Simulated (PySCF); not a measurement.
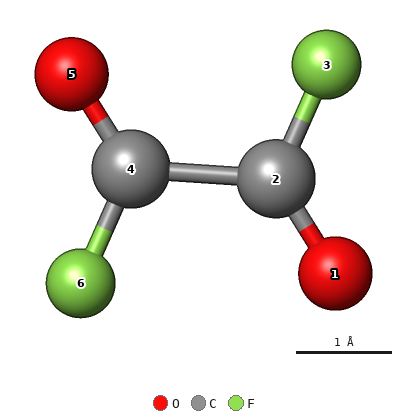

Figure 1. The structure as given in the input (ball-and-stick view, seen on its broad side; atoms are numbered from 1 in the order of the input).

C$_{2}$F$_{2}$O$_{2}$: excited-state calculation

The run: excited-state calculation of C$_{2}$F$_{2}$O$_{2}$ (Oxalyl fluoride). Method and program: TDDFT CAM-B3LYP/def2-SVPD, vertical, gas phase, core orbitals frozen in the response (PySCF 2.14.0).

The geometry comes from this level: PBE0-D3(BJ)/def2-SVP.

**Log**
```
coarse grid: 6520 points
cycle   1  E = -425.5074602625  dE =  1.392e+00  |g| = 1.299e+00  |ddm| = 3.046e+00
cycle   2  E = -424.8733817934  dE =  6.341e-01  |g| = 2.350e+00  |ddm| = 2.724e+00
cycle   3  E = -425.8401439992  dE = -9.668e-01  |g| = 1.636e-01  |ddm| = 1.743e+00
cycle   4  E = -425.8425646823  dE = -2.421e-03  |g| = 1.152e-01  |ddm| = 1.789e-01
cycle   5  E = -425.8446843161  dE = -2.120e-03  |g| = 1.204e-02  |ddm| = 7.406e-02
cycle   6  E = -425.8447178406  dE = -3.352e-05  |g| = 3.127e-03  |ddm| = 1.613e-02
cycle   7  E = -425.8447210184  dE = -3.178e-06  |g| = 7.124e-04  |ddm| = 6.691e-03
final grid: 68040 points
cycle   8  E = -425.9187365082  dE = -1.698e-05  |g| = 3.275e-03  |ddm| = 3.678e-02
cycle   9  E = -425.9187351438  dE =  1.364e-06  |g| = 4.437e-03  |ddm| = 5.070e-03
cycle  10  E = -425.9187382522  dE = -3.108e-06  |g| = 3.855e-04  |ddm| = 2.955e-03
cycle  11  E = -425.9187382730  dE = -2.082e-08  |g| = 2.446e-04  |ddm| = 4.321e-04
cycle  12  E = -425.9187382828  dE = -9.758e-09  |g| = 4.343e-05  |ddm| = 1.771e-04
cycle  13  E = -425.9187382833  dE = -4.839e-10  |g| = 8.357e-06  |ddm| = 4.993e-05
```

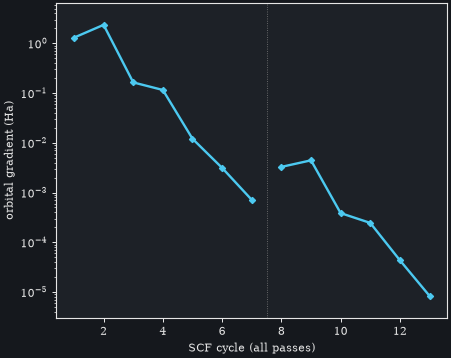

Figure 2. Convergence of the self-consistent field: orbital gradient against the SCF cycle. The dotted line marks the change from a coarse to the final integration grid. The first 7 cycles use a coarse grid, the final grid takes over at cycle 8, and the field converges after 13 cycles in all.

```
converged SCF energy = -425.9187382833

Static polarisability (au): isotropic 31.063, principal 21.346 31.497 40.346

Singlet excitations
state   eV       nm        f      main configurations
  1   4.4585    278.1   0.00022   H->L 0.97
  2   5.8943    210.3   0.00000   H-1->L 0.89, H->L+3 0.10
  3   7.4996    165.3   0.00046   H-4->L 0.97
  4   8.1343    152.4   0.22853   H-2->L 0.92
  5   8.2679    150.0   0.00003   H-3->L 0.94
  6   8.7705    141.4   0.00003   H-5->L 0.48, H->L+3 0.41
  7   9.0708    136.7   0.00000   H->L+1 0.93
  8   9.2336    134.3   0.00007   H-5->L 0.47, H->L+3 0.46
  9   9.9833    124.2   0.01169   H-6->L 0.94
 10  10.0885    122.9   0.11813   H->L+2 0.73, H-1->L+1 0.14

Triplet excitations (Tamm-Dancoff, eV): 3.8596 5.3584 5.5695 5.9906
Vertical ionisation energy (delta-SCF) = 12.6528 eV
Vertical electron affinity (delta-SCF) = 1.1173 eV
```

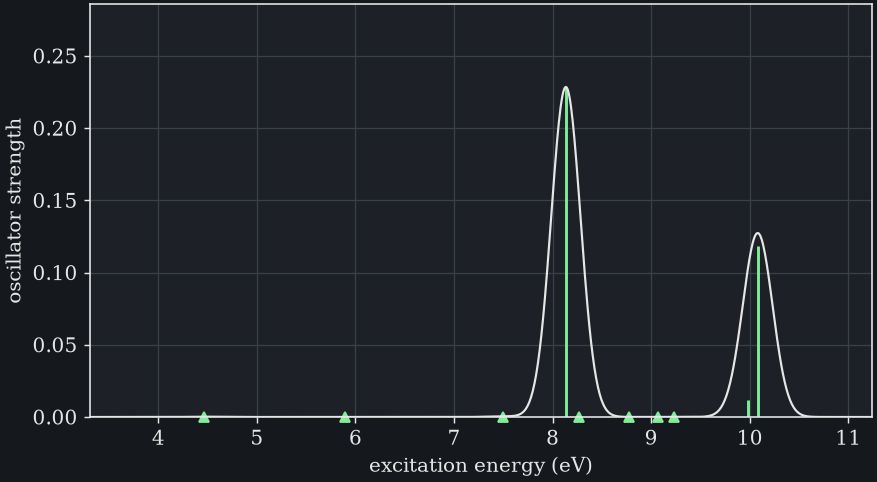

Figure 3. Computed excitations as sticks (degenerate states added up, dark ones marked on the axis), with a Gaussian envelope of 0.35 eV full width at half maximum, scaled to the tallest. Of the 10 states the lowest lies at 4.46 eV (f = 0.000); the strongest line is at 8.13 eV, or 152 nm (f = 0.229).

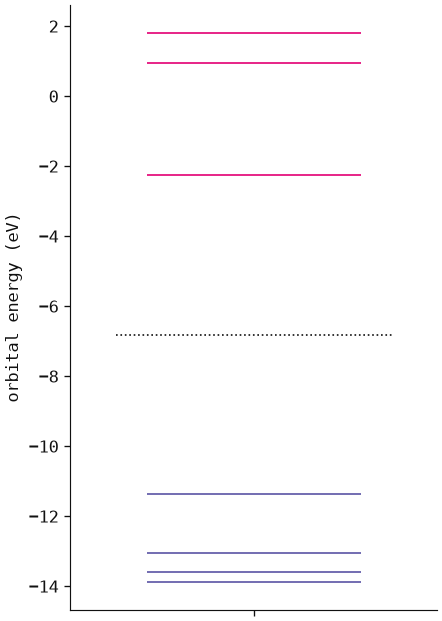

Figure 4. Orbital energies near the frontier; the dotted line parts filled from empty levels, and levels within 0.02 eV of each other stand side by side. Highest filled −11.36 eV, lowest empty −2.26 eV, 9.10 eV apart.

The run was set up as follows.

**The input**
```
{"job": {"kind": "uv", "xc": "CAM-B3LYP", "basis": "def2-SVPD", "ip": true}, "charge": 0, "multiplicity": 1}
O     -1.360164    -0.864738    -0.659736
C     -0.755611    -0.025665    -0.095978
F     -1.306398     1.022232     0.479579
C      0.763248     0.016152     0.081648
O      1.368298     0.846763     0.657378
F      1.314501    -1.024179    -0.506884
```

The first line tells a small driver script what to run in PySCF; the rest is the geometry in Å.

Run as:
```bash
OMP_NUM_THREADS=1 python <driver script> task.json out
```

**Results in brief**

```csv
quantity,value
outcome,converged
total energy,−425.918738 hartree
HOMO,−11.36 eV
LUMO,−2.26 eV
dipole moment,0.01 D
mean polarisability,31.06 a.u.
vertical ionisation energy,12.65 eV
vertical electron affinity,1.12 eV
lowest singlet excitation,4.46 eV
hardware,"1 CPU thread, shared host"
wall time,21 s
peak memory,0.6 GiB
```

Hardware: one thread of AMD EPYC 7R43. The machine was shared with other jobs.
